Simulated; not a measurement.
## Run report: SiH3O4 (charge −1), molecular dynamics (part 4 of 4)

SiH3O4, charge −1, SMILES [O-][Si](O)(O)O; RKS PBE/STO-3G. It belongs to a series of runs on one base structure; here: dynamics from the start.

Geometry of the input (Å):
```
O  -1.5321  0.1770  0.8891
Si -0.1526  0.0135  0.1078
O  1.3980  0.0333  1.0195
O  0.2821  1.2200  -1.1564
O  0.1201  -1.4989  -0.8296
H  1.1327  0.6846  1.7892
H  -0.6764  1.4822  -1.4728
H  -0.5718  -2.1117  -0.3467
```

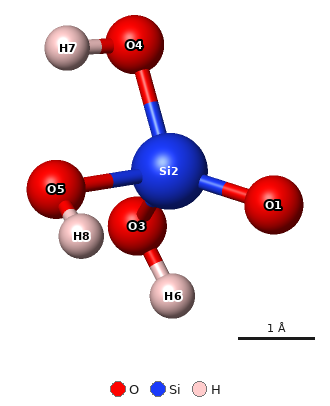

*The geometry at step 267 of the log (ball-and-stick view, seen at an oblique angle; atoms are numbered from 1 in the order of the input).*

## Trajectory as extended XYZ, continued
```
8
Properties=species:S:1:pos:R:3:forces:R:3 step=133 time_fs=133.0 energy=-15892.55898 temperature=38.4
O    -1.4952    0.1181    0.9715    0.0655   0.0053  -0.1177
Si   -0.1495    0.0231    0.1157    0.0867   0.1911   0.1858
O     1.4074    0.1838    1.0175   -0.1024  -0.0830  -0.1206
O     0.3138    1.1902   -1.1720    0.0092   0.1473   0.0605
O     0.0846   -1.4901   -0.8328   -0.0334  -0.1454   0.0043
H     1.0281    0.3218    1.9797   -0.0574  -0.0415  -0.0675
H    -0.5515    1.1973   -1.7531   -0.0295  -0.0695   0.0090
H    -0.8469   -1.9284   -0.6578    0.0612  -0.0043   0.0462
8
Properties=species:S:1:pos:R:3:forces:R:3 step=150 time_fs=150.0 energy=-15892.56704 temperature=48.8
O    -1.4955    0.1276    0.9623   -0.1571  -0.0209   0.1053
Si   -0.1451    0.0284    0.1281    0.1303   0.2832  -0.3400
O     1.4005    0.1882    1.0140    0.1168  -0.0416   0.1490
O     0.3072    1.1982   -1.1751   -0.2336  -0.0882   0.1620
O     0.0776   -1.4688   -0.8485   -0.0187  -0.1741   0.0161
H     1.0339    0.1999    1.9918    0.0007  -0.0209  -0.1067
H    -0.5335    1.0792   -1.7856    0.1312   0.0559  -0.0239
H    -0.8016   -1.9664   -0.5861    0.0306   0.0066   0.0382
8
Properties=species:S:1:pos:R:3:forces:R:3 step=167 time_fs=167.0 energy=-15892.57109 temperature=54.0
O    -1.5019    0.1328    0.9581    0.2662  -0.0346  -0.0801
Si   -0.1403    0.0531    0.1213   -0.3993  -0.5334   0.1045
O     1.4106    0.1854    1.0178   -0.1502   0.0061   0.1557
O     0.2803    1.2065   -1.1557    0.0412   0.3260  -0.3960
O     0.0696   -1.4709   -0.8599   -0.0643   0.1941   0.1859
H     1.0204    0.0600    1.9807    0.1483   0.0293  -0.0939
H    -0.4596    0.9845   -1.8596    0.1484   0.0185   0.1247
H    -0.7413   -2.0067   -0.4777    0.0097  -0.0060  -0.0008
8
Properties=species:S:1:pos:R:3:forces:R:3 step=183 time_fs=183.0 energy=-15892.57188 temperature=55.0
O    -1.4920    0.1329    0.9557   -0.2776  -0.0363   0.2170
Si   -0.1512    0.0462    0.1135    0.3451   0.4083   0.0917
O     1.4061    0.1848    1.0240   -0.1294  -0.0167  -0.0123
O     0.2685    1.2496   -1.1638   -0.1262  -0.3360  -0.0216
O     0.0525   -1.4548   -0.8481    0.0739  -0.1848  -0.1898
H     1.0695   -0.0627    1.9847   -0.0238   0.0545  -0.2036
H    -0.3544    0.8961   -1.9293    0.1620   0.1032   0.1354
H    -0.6687   -2.0435   -0.3794   -0.0239   0.0079  -0.0168
8
Properties=species:S:1:pos:R:3:forces:R:3 step=200 time_fs=200.0 energy=-15892.56865 temperature=50.9
O    -1.4992    0.1266    0.9730    0.2004  -0.0074  -0.0569
Si   -0.1524    0.0650    0.1163   -0.4327  -0.0793  -0.0890
O     1.3928    0.1886    1.0118    0.1240   0.0086   0.1911
O     0.2588    1.2619   -1.1603   -0.0209  -0.2169  -0.1239
O     0.0418   -1.4582   -0.8563    0.0547   0.1906   0.0178
H     1.0762   -0.1744    1.9410    0.0374   0.0908  -0.1447
H    -0.2041    0.8228   -1.9916    0.0901   0.0388   0.2583
H    -0.5984   -2.0661   -0.3015   -0.0531  -0.0251  -0.0526
8
Properties=species:S:1:pos:R:3:forces:R:3 step=217 time_fs=217.0 energy=-15892.56301 temperature=43.6
O    -1.4953    0.1198    0.9935   -0.0939   0.0547   0.0638
Si   -0.1727    0.0799    0.1123    0.2047  -0.4055   0.2227
O     1.3930    0.2001    1.0025   -0.2204  -0.0781   0.1325
O     0.2577    1.2507   -1.1507   -0.0573  -0.0059  -0.4474
O     0.0360   -1.4406   -0.8628    0.0460   0.2124  -0.0436
H     1.0821   -0.2519    1.8944    0.1381   0.1089  -0.0432
H    -0.0532    0.7181   -1.9954    0.0625   0.1169   0.1435
H    -0.5510   -2.0827   -0.2894   -0.0796  -0.0034  -0.0283
8
Properties=species:S:1:pos:R:3:forces:R:3 step=233 time_fs=233.0 energy=-15892.56652 temperature=48.1
O    -1.4983    0.1206    1.0179   -0.0435   0.0184  -0.0220
Si   -0.1821    0.0689    0.1246    0.0696   0.3704   0.1072
O     1.3765    0.2096    0.9987    0.1980  -0.0304   0.1690
O     0.2555    1.2443   -1.1729   -0.1908  -0.3413  -0.0309
O     0.0335   -1.4031   -0.8733    0.1000  -0.1901  -0.2539
H     1.1474   -0.2820    1.8931   -0.0708   0.0898  -0.1116
H     0.0905    0.6257   -2.0022    0.0351   0.1274   0.1614
H    -0.5442   -2.0766   -0.3314   -0.0976  -0.0441  -0.0192
8
Properties=species:S:1:pos:R:3:forces:R:3 step=250 time_fs=250.0 energy=-15892.57799 temperature=62.9
O    -1.5061    0.1253    1.0399    0.2421   0.0169  -0.1730
Si   -0.1834    0.0791    0.1433   -0.0835  -0.2055  -0.1845
O     1.3864    0.2217    1.0053    0.0588  -0.0643   0.1058
O     0.2292    1.2105   -1.1842   -0.0868   0.0714  -0.0653
O     0.0386   -1.3893   -0.9093    0.0251   0.1270   0.1594
H     1.1536   -0.2795    1.8918   -0.0239   0.0710  -0.0232
H     0.2413    0.5344   -1.9812   -0.0521   0.0048   0.2068
H    -0.5877   -2.0669   -0.4261   -0.0796  -0.0213  -0.0260
8
Properties=species:S:1:pos:R:3:forces:R:3 step=267 time_fs=267.0 energy=-15892.57771 temperature=62.6
O    -1.4905    0.1326    1.0436   -0.2231  -0.0069   0.1552
Si   -0.1823    0.0782    0.1485    0.3672  -0.0720   0.0918
O     1.4034    0.2262    1.0186   -0.2566  -0.1395  -0.0988
O     0.1871    1.1877   -1.1932    0.0187  -0.0318  -0.1281
O     0.0459   -1.3697   -0.9230    0.1587  -0.0408   0.0705
H     1.1292   -0.2372    1.9132    0.0450   0.0422   0.0573
H     0.3531    0.4207   -1.8817   -0.0384   0.1600  -0.1625
H    -0.6731   -2.0330   -0.5651   -0.0714   0.0889   0.0146
8
Properties=species:S:1:pos:R:3:forces:R:3 step=283 time_fs=283.0 energy=-15892.58683 temperature=74.3
O    -1.4878    0.1380    1.0559    0.1595  -0.0511  -0.0869
Si   -0.1669    0.0704    0.1612   -0.4818   0.1493  -0.1161
O     1.3942    0.2111    1.0226    0.3173  -0.0125  -0.0052
O     0.1513    1.1697   -1.2168    0.1343   0.1672   0.1314
O     0.0708   -1.3634   -0.9201    0.1015  -0.3090   0.1352
H     1.1267   -0.1573    1.9595   -0.1024   0.0168  -0.0023
H     0.4165    0.4127   -1.8858   -0.1284   0.0098  -0.0103
H    -0.7854   -1.9170   -0.7029    0.0000   0.0296  -0.0457
8
Properties=species:S:1:pos:R:3:forces:R:3 step=300 time_fs=300.0 energy=-15892.61365 temperature=108.9
O    -1.4776    0.1371    1.0667   -0.0596   0.0057   0.0285
Si   -0.1722    0.0724    0.1593    0.3850  -0.0302  -0.2116
O     1.4137    0.1874    1.0274   -0.2291  -0.0307  -0.1876
O     0.1315    1.1751   -1.2234    0.0086   0.1614   0.1620
O     0.1052   -1.4006   -0.8908   -0.1890   0.0421   0.2033
H     1.0704   -0.0419    1.9843    0.0105   0.0112   0.0773
H     0.3790    0.4186   -1.8996   -0.0580  -0.1081   0.0121
H    -0.8776   -1.7591   -0.8987    0.1316  -0.0515  -0.0840
8
Properties=species:S:1:pos:R:3:forces:R:3 step=317 time_fs=317.0 energy=-15892.60030 temperature=91.7
O    -1.4610    0.1369    1.0716    0.0018   0.0903  -0.0084
Si   -0.1641    0.0726    0.1502   -0.2104  -0.1536   0.3860
O     1.4063    0.1565    1.0201    0.0215   0.0053  -0.1444
O     0.1195    1.1923   -1.2161   -0.0120  -0.1439   0.0155
O     0.1161   -1.4358   -0.8364   -0.0070   0.1702  -0.2147
H     1.0349    0.0997    1.9898   -0.0089  -0.0101   0.1161
H     0.2821    0.4075   -1.8861    0.1217   0.0209  -0.2744
H    -0.8636   -1.6307   -1.1478    0.0932   0.0209   0.1243
8
Properties=species:S:1:pos:R:3:forces:R:3 step=333 time_fs=333.0 energy=-15892.57597 temperature=60.3
O    -1.4547    0.1510    1.0818   -0.1437   0.1488   0.1031
Si   -0.1652    0.0584    0.1604   -0.1828  -0.1813  -0.3210
O     1.3948    0.1269    1.0134    0.3193   0.0233   0.0043
O     0.1091    1.1819   -1.2185   -0.0847   0.2882   0.1165
O     0.1252   -1.4447   -0.8093    0.0241  -0.0211  -0.1832
H     1.0385    0.2330    1.9829   -0.0356  -0.0018   0.1374
H     0.2525    0.4705   -1.9659    0.0875  -0.1853   0.0296
H    -0.7918   -1.5103   -1.3061    0.0158  -0.0708   0.1133
8
Properties=species:S:1:pos:R:3:forces:R:3 step=350 time_fs=350.0 energy=-15892.56494 temperature=46.1
O    -1.4596    0.1870    1.0994    0.1124   0.0233  -0.1455
Si   -0.1820    0.0327    0.1569    0.3358   0.3363   0.1575
O     1.4120    0.1001    1.0228   -0.2793  -0.0612  -0.2925
O     0.0867    1.1908   -1.2189   -0.1941   0.0439   0.3348
O     0.1421   -1.4550   -0.8109   -0.0659  -0.0266  -0.1794
H     1.0568    0.3590    1.9659   -0.0427   0.0094   0.1113
H     0.2868    0.4868   -1.9599    0.1261  -0.1585  -0.0428
H    -0.7244   -1.4544   -1.3946    0.0078  -0.1665   0.0566
8
Properties=species:S:1:pos:R:3:forces:R:3 step=367 time_fs=367.0 energy=-15892.57895 temperature=64.2
O    -1.4512    0.2287    1.0984    0.0060  -0.0517  -0.0352
Si   -0.1794    0.0293    0.1611   -0.3226  -0.0882  -0.0049
O     1.3948    0.0700    1.0146    0.2126  -0.0900  -0.1160
O     0.0428    1.1896   -1.1946   -0.0273  -0.0169   0.0549
O     0.1600   -1.4655   -0.8346    0.0849   0.1949   0.0178
H     1.0753    0.4583    1.9243   -0.0739   0.0036   0.0748
H     0.3989    0.4829   -1.8718    0.1464  -0.0363  -0.1977
H    -0.6948   -1.5174   -1.4352   -0.0261   0.0846   0.2063
8
Properties=species:S:1:pos:R:3:forces:R:3 step=383 time_fs=383.0 energy=-15892.58659 temperature=74.0
O    -1.4504    0.2613    1.0969   -0.2297  -0.0749   0.1214
Si   -0.1902    0.0192    0.1628    0.1280  -0.2291  -0.1311
O     1.3934    0.0362    1.0031    0.0572   0.0035  -0.0408
O     0.0058    1.1710   -1.1848   -0.0076   0.3677  -0.1203
O     0.1908   -1.4471   -0.8504   -0.1798   0.0854   0.0905
H     1.0794    0.5195    1.8688    0.0685   0.0143   0.1364
H     0.5571    0.5496   -1.8106    0.0814  -0.1265  -0.1085
H    -0.7201   -1.5443   -1.3554    0.0820  -0.0403   0.0523
8
Properties=species:S:1:pos:R:3:forces:R:3 step=400 time_fs=400.0 energy=-15892.56159 temperature=41.8
O    -1.4684    0.2786    1.1006    0.2020  -0.2448  -0.2308
Si   -0.2016    0.0008    0.1619   -0.0374   0.7509   0.1876
O     1.3997    0.0065    0.9952   -0.0560   0.0282  -0.1183
O    -0.0153    1.1795   -1.2064   -0.0398   0.0711   0.3787
O     0.2079   -1.4218   -0.8505   -0.1794  -0.4305  -0.0038
H     1.1439    0.5564    1.8423   -0.0351  -0.0049   0.0068
H     0.6963    0.6374   -1.7380    0.0572  -0.0964  -0.1487
H    -0.7347   -1.6108   -1.2560    0.0886  -0.0736  -0.0716
```

## Summary

```tsv
quantity	value
outcome	finished
mean temperature over the second half	65 K
trajectory	400 steps, 400 fs
ensemble	nve_milne
temperature in the input	50.0 K
time step	1.0 fs
potential energy (last step)	−15892.5616 eV
mean-field energy (last step)	−15892.5616 eV
largest force (length of the vector) (last step)	0.775 eV/Å
hardware	1 thread of Arm Neoverse V1, 24 GiB of memory available, shared host
wall time	7.3 min
peak memory	0.078 GiB
```

So short a trajectory is not equilibrated.
